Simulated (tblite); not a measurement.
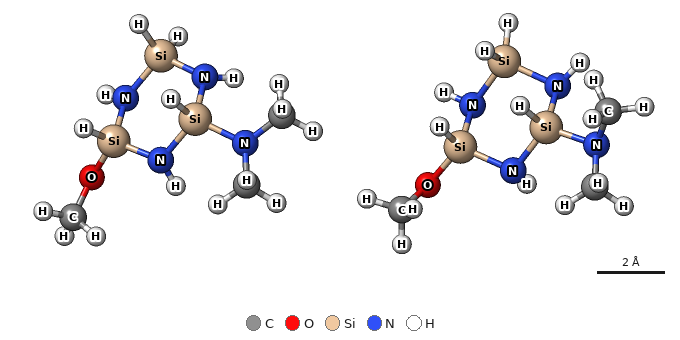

Two geometries of C3H16N4OSi3, drawn at one scale. One is the start of a relaxation, the other its converged end. A ball-and-stick model, seen at a tilt.

Theory: GFN2-xTB geometry optimisation, gas phase (tblite 0.8.0). 

Which one is relaxed?

Answer. The left one is the relaxed one. The energy falls by 39.9 kcal/mol in 174 geometry steps. An H atom moves most after the best rigid fit: 1.40 Å. By element the largest moves are H 1.40 Å, N 0.80 Å, Si 0.67 Å, C 0.64 Å, O 0.26 Å. Among the contacts that change: N–Si 1.810 → 1.723 Å, O–Si 1.704 → 1.623 Å, N–Si 1.765 → 1.720 Å, H–N 1.053 → 1.008 Å. Bond angles that change, for instance: Si–N–Si 104.5° → 119.0°, Si–N–Si 110.3° → 122.5°, Si–N–C 106.6° → 118.7°. Among other motions, torsion angles change about C–O by about 35°, N–Si by about 20°. Cost: 3.2 s on 2 threads of Intel(R) Xeon(R) Platinum 8488C (shared host).
